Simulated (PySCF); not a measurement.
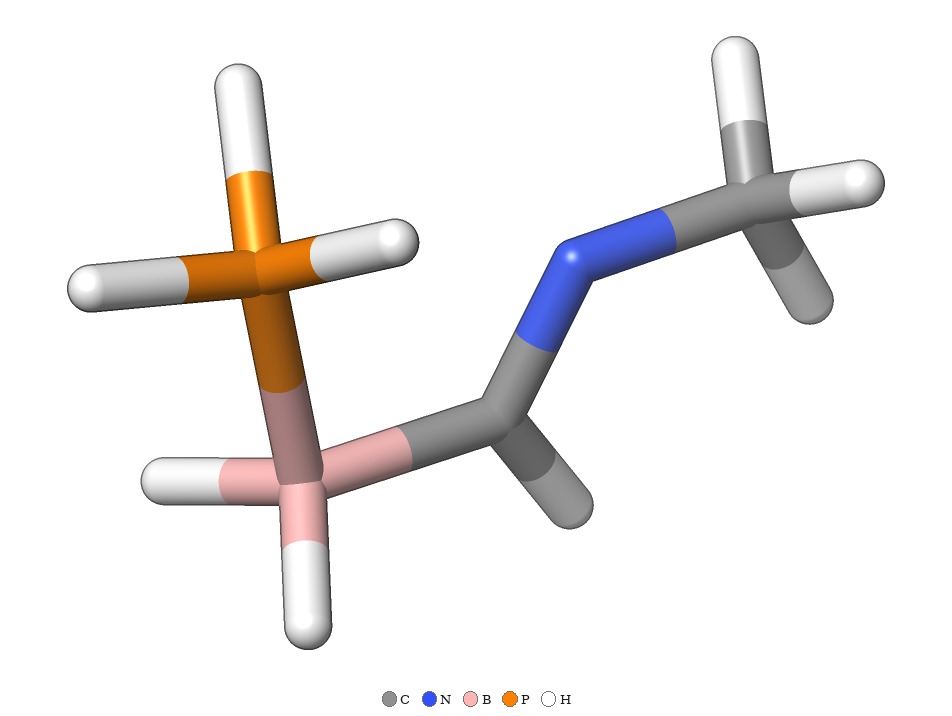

Every bond is drawn as one stick, whatever its order.

Computed geometry: PBE0-D3(BJ)/def2-SVP optimisation. No frequency run is at hand to confirm it as a minimum.

### Give the formula.

C₂H₉BNP, 14 atoms: 2 carbon, 9 hydrogen, 1 boron, 1 nitrogen and 1 phosphorus.

### Count the bonded pairs by element.

4 C–H, 3 P–H, 2 C–N, 2 B–H, 1 C–B, 1 B–P.

### Write the SMILES.

C/N=C/[BH2-][PH3+]

### Does it have rings?

It has no ring.

### Name functional groups in it.

Among them: imine, B–H bond.

Timing: the PBE0-D3(BJ)/def2-SVP geometry optimisation behind this (14 atoms in its input) took 42 s on one thread (processor not recorded).
